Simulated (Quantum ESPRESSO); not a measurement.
# 2H-WTe2, 1 layer, rectangular cell: a series in strain along the first axis, part 3 of 7

Aim: how the results for 2H-WTe2, 1 layer, rectangular cell change with strain along the first axis.

Quantum ESPRESSO 7.5; plane-wave DFT, PBE, GBRV ultrasoft pseudopotentials.

So far. Step 2 (Variable-cell relaxation of the reference):  The last row is no step: it is a fresh SCF in the final cell with a new plane-wave basis, -1 meV from the row before. Step 3 (Relaxation with pw.x, -4 %): The relaxation lowers the energy by 5 meV an atom.

## 4. Self-consistent run, -4 %

The self-consistent run of this member.

Contents of m0.scf.in:

```
&control
  prefix = 'm0.scf'
  outdir = './out'
  pseudo_dir = './pseudo'
  calculation = 'scf'
  tprnfor = .true.
/
&system
  ibrav = 0
  nat = 6
  ntyp = 2
  ecutwfc = 40
  ecutrho = 200
  occupations = 'smearing'
  smearing = 'fd'
  degauss = 0.002
  nbnd = 30
/
&electrons
  conv_thr = 1e-09
  mixing_beta = 0.4
  electron_maxstep = 120
  mixing_mode = 'plain'
/
ATOMIC_SPECIES
  Te  127.6000  te_pbe_v1.uspp.F.UPF
  W   183.8400  w_pbe_v1.2.uspp.F.UPF
CELL_PARAMETERS angstrom
  3.42451935552000 0.00000000000000 0.00000000000000
  0.00000000000000 6.17897495900000 0.00000000000000
  0.00000000000000 0.00000000000000 18.98363184400000
ATOMIC_POSITIONS crystal
  Te  0.999999999900 0.332210813900 0.402637918100
  Te  0.500000000000 0.832210806100 0.402637948700
  W   0.000000000000 0.002245173000 0.500000000000
  W   0.500000000000 0.502244920100 0.500000000000
  Te  0.999999999900 0.332210813900 0.597362081900
  Te  0.500000000000 0.832210806100 0.597362051300
K_POINTS automatic
  8 6 1 0 0 0
```

Run with:

```bash
$ OMP_NUM_THREADS=1 mpirun -n 4 pw.x -nk 2 -in m0.scf.in > m0.scf.out
```

The program printed:

```text
[banner, memory and clock lines left out]
Program PWSCF v.7.5 starts
[citation notice left out]

[...]
Message from routine setup:
[...]
bravais-lattice index     =            0
     lattice parameter (alat)  =       6.4714  a.u.
     unit-cell volume          =    2710.7656 (a.u.)^3
     number of atoms/cell      =            6
     number of atomic types    =            2
     number of electrons       =        52.00
     number of Kohn-Sham states=           30
     kinetic-energy cutoff     =      40.0000  Ry
     charge density cutoff     =     200.0000  Ry
     scf convergence threshold =      1.0E-09
     mixing beta               =       0.4000
     number of iterations used =            8  plain     mixing
     Exchange-correlation= SLA  PW   PBE  PBE
                           (   1   4   3   4   0   0   0)

[...]
PseudoPot. # 1 for Te read from file:
     ./pseudo/te_pbe_v1.uspp.F.UPF
     Pseudo is Ultrasoft + core correction, Zval =  6.0
     Generated by new atomic code, or converted to UPF format
     Using radial grid of  891 points,  5 beta functions with:
                l(1) =   0
                l(2) =   0
                l(3) =   1
                l(4) =   1
                l(5) =   2
     Q(r) pseudized with  6 coefficients,  rinner =    1.800   1.800   1.800
                                                       1.800   1.800

     PseudoPot. # 2 for W  read from file:
     ./pseudo/w_pbe_v1.2.uspp.F.UPF
     Pseudo is Ultrasoft + core correction, Zval = 14.0
     Generated by new atomic code, or converted to UPF format
     Using radial grid of  923 points,  8 beta functions with:
                l(1) =   0
                l(2) =   0
                l(3) =   0
                l(4) =   1
                l(5) =   1
                l(6) =   2
                l(7) =   2
                l(8) =   3
     Q(r) pseudized with  6 coefficients,  rinner =    1.350   1.350   1.350
                                                       1.350   1.350   1.350
                                                       1.350

     atomic species   valence    mass     pseudopotential
     Te                6.00   127.60000     Te( 1.00)
     W                14.00   183.84000     W ( 1.00)

      4 Sym. Ops. (no inversion) found

[...]
number of k points=    20  Fermi-Dirac smearing, width (Ry)=  0.0020
[...]
Dense  grid:   129501 G-vectors     FFT dimensions: (  30,  54, 162)

     Smooth grid:    92457 G-vectors     FFT dimensions: (  27,  48, 150)

     Initial potential from superposition of free atoms

     starting charge      51.7985, renormalised to      52.0000

     negative rho (up, down):  1.344E-01 0.000E+00
     Starting wfcs are   42 randomized atomic wfcs

     per-process dynamical memory:    85.1 Mb

     Self-consistent Calculation

     iteration #  1     ecut=    40.00 Ry     beta= 0.40
     Davidson diagonalization with overlap
     ethr =  1.00E-02,  avg # of iterations =  2.0

     Threshold (ethr) on eigenvalues was too large:
     Diagonalizing with lowered threshold

     Davidson diagonalization with overlap
     ethr =  6.40E-04,  avg # of iterations =  1.4

     negative rho (up, down):  1.372E-01 0.000E+00

     total energy              =    -424.15224879 Ry
     estimated scf accuracy    <       0.35993094 Ry

     iteration #  2     ecut=    40.00 Ry     beta= 0.40
[...]
negative rho (up, down):  1.372E-01 0.000E+00

[...]
total energy              =    -424.18669080 Ry
     estimated scf accuracy    <       0.79070842 Ry

     iteration #  3     ecut=    40.00 Ry     beta= 0.40
[...]
negative rho (up, down):  1.401E-01 0.000E+00

[...]
total energy              =    -424.26141358 Ry
     estimated scf accuracy    <       0.02269930 Ry

     iteration #  4     ecut=    40.00 Ry     beta= 0.40
[...]
negative rho (up, down):  1.401E-01 0.000E+00

[...]
total energy              =    -424.27919944 Ry
     estimated scf accuracy    <       0.11420299 Ry

     iteration #  5     ecut=    40.00 Ry     beta= 0.40
[...]
negative rho (up, down):  1.403E-01 0.000E+00

[...]
total energy              =    -424.26738910 Ry
     estimated scf accuracy    <       0.05162904 Ry

     iteration #  6     ecut=    40.00 Ry     beta= 0.40
[...]
negative rho (up, down):  1.404E-01 0.000E+00

[...]
total energy              =    -424.27531161 Ry
     estimated scf accuracy    <       0.00060243 Ry

[...]
iteration # 14     ecut=    40.00 Ry     beta= 0.40
[...]
negative rho (up, down):  1.407E-01 0.000E+00

[...]
total energy              =    -424.27538942 Ry
     estimated scf accuracy    <       0.00000082 Ry

     iteration # 15     ecut=    40.00 Ry     beta= 0.40
[...]
negative rho (up, down):  1.407E-01 0.000E+00

[...]
total energy              =    -424.27538945 Ry
     estimated scf accuracy    <       0.00000005 Ry

     iteration # 16     ecut=    40.00 Ry     beta= 0.40
[...]
negative rho (up, down):  1.407E-01 0.000E+00

[...]
total energy              =    -424.27538945 Ry
     estimated scf accuracy    <       0.00000016 Ry

     iteration # 17     ecut=    40.00 Ry     beta= 0.40
[...]
negative rho (up, down):  1.407E-01 0.000E+00

[...]
End of self-consistent calculation

          k = 0.0000 0.0000 0.0000 ( 11651 PWs)   bands (ev):

   -72.9574 -72.9539 -37.2331 -37.1919 -37.1718 -37.1280 -37.0848 -37.0624
   -12.1579 -11.0689 -10.0206  -9.7553  -5.1152  -4.7488  -3.9366  -2.6782
    -1.2376  -1.0939  -1.0438  -0.8378  -0.4321  -0.1188   0.1105   0.3222
     0.4286   1.0015   2.9637   3.0730   3.8536   4.0825

          k = 0.0000 0.0924 0.0000 ( 11633 PWs)   bands (ev):

   -72.9572 -72.9542 -37.2259 -37.1904 -37.1732 -37.1350 -37.0834 -37.0640
   -12.0574 -11.0026 -10.2463  -9.8778  -4.7694  -4.6312  -3.6887  -2.7906
    -1.3580  -1.0983  -1.0548  -0.9694  -0.3464  -0.2287   0.0530   0.2901
     0.3175   0.9013   2.8314   3.0119   3.5743   3.7549

[...]
the Fermi energy is     1.5892 ev

!    total energy              =    -424.27538947 Ry
     estimated scf accuracy    <          7.5E-11 Ry
     smearing contrib. (-TS)   =      -0.00000000 Ry
     internal energy E=F+TS    =    -424.27538947 Ry

     The total energy is F=E-TS. E is the sum of the following terms:
     one-electron contribution =   -1590.05767737 Ry
     hartree contribution      =     796.94373032 Ry
     xc contribution           =    -140.38443468 Ry
     ewald contribution        =     509.22299225 Ry

     convergence has been achieved in  17 iterations

     negative rho (up, down):  1.407E-01 0.000E+00

     Forces acting on atoms (cartesian axes, Ry/au):

     atom    1 type  1   force =     0.00000000    0.00006069   -0.00007272
     atom    2 type  1   force =     0.00000000    0.00006143   -0.00007269
     atom    3 type  2   force =     0.00000000   -0.00012112    0.00000000
     atom    4 type  2   force =     0.00000000   -0.00012312    0.00000000
     atom    5 type  1   force =     0.00000000    0.00006069    0.00007272
     atom    6 type  1   force =     0.00000000    0.00006143    0.00007269

     Total force =     0.000257     Total SCF correction =     0.000014

[...]
```

Wall time 47 s (4 MPI ranks of Intel Xeon 6975P-C (Granite Rapids), shared host); peak memory 0.96 GiB; 3.1 min of CPU time.

This step gave:

| Quantity | Value |
| --- | --- |
| free energy | -5772.5607 eV |
| Fermi energy | 1.589 eV |
| valence top, on the run's zero | 1.001 eV |
| conduction bottom, on the run's zero | 2.167 eV |
| gap by band count | 1.166 eV |

## 5. Potential by pp.x, -4 %

plot_num = 11 writes the bare and Hartree potential, from which vacuum levels or, in a crystal, the mean potential are read.

Contents of m0.pot.in:

```
&inputpp
  prefix = 'm0.scf'
  outdir = './out'
  filplot = 'm0.pot.dat'
  plot_num = 11
/
```

Run with:

```bash
$ OMP_NUM_THREADS=1 mpirun -n 4 pp.x -in m0.pot.in > m0.pot.out
```

The program printed:

```text
[banner, memory and clock lines left out]
Program POST-PROC v.7.5 starts

          URL

     ./out/m0.scf.save/

     IMPORTANT: XC functional enforced from input :
     Exchange-correlation= PBE
                           (   1   4   3   4   0   0   0)
     Any further DFT definition will be discarded
     Please, verify this is what you really want

     negative rho (up, down):  1.407E-01 0.000E+00

     Calling punch_plot, plot_num =  11
     Writing data to file  m0.pot.dat
     Message from routine chdens:
     namelist plot not found or invalid, exiting
```

It took 1.4 s on 4 MPI ranks; peak memory 0.24 GiB.

Read from the output:

- slope of the potential above: 1.86e-4 eV/Å
- upper vacuum line continued to the top atoms, over the valence top: 4.609 eV
- slope of the potential below: -1.57e-4 eV/Å
- lower vacuum line continued to the bottom atoms, over the valence top: 4.609 eV
- vacuum level at the upper face over the valence top of the mesh: 4.610 eV
- vacuum level at the lower face over the valence top of the mesh: 4.610 eV

Electrostatic potential energy of an electron; zero at the highest filled level of the SCF mesh. Potential energy, planar mean against z:

| z (Å) | potential energy, planar mean (eV) |
| --- | --- |
| 0 | 4.61 |
| 1 | 4.61 |
| 2 | 4.61 |
| 3 | 4.61 |
| 4 | 4.61 |
| 5 | 4.57 |
| 6 | 3.92 |
| 7 | 5.43 |
| 8 | 15.1 |
| 9 | -6.97 |
| 10 | -6.83 |
| 11 | 15.7 |
| 12 | 4.95 |
| 13 | 3.96 |
| 14 | 4.57 |
| 15 | 4.61 |
| 16 | 4.61 |
| 17 | 4.61 |
| 18 | 4.61 |

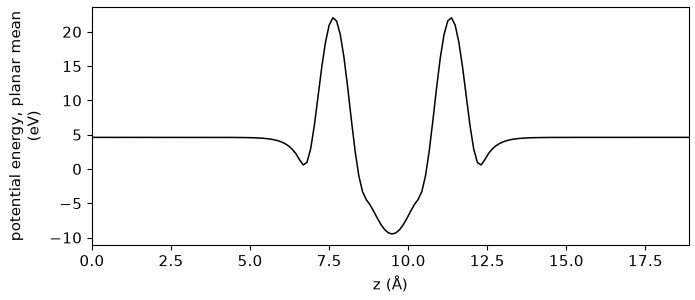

Potential energy, planar mean against z.

(Part 3 of 7 ends here.)

[Logs are printed without paths, hosts, clocks, repeated set-up lines and the standing remarks that a program may print on its own settings, such as how far it seeks lower states.]

[Hosts, paths, dates, database ids (printed as entryN), source tags and the programs' standing remarks are cut or masked in the printed files.]

[Maps of the electrostatic potential energy from the unnamed code leave out the sawtooth potential of an applied field or a dipole correction, so their vacuum need not be flat; planar profiles and work functions include it.]
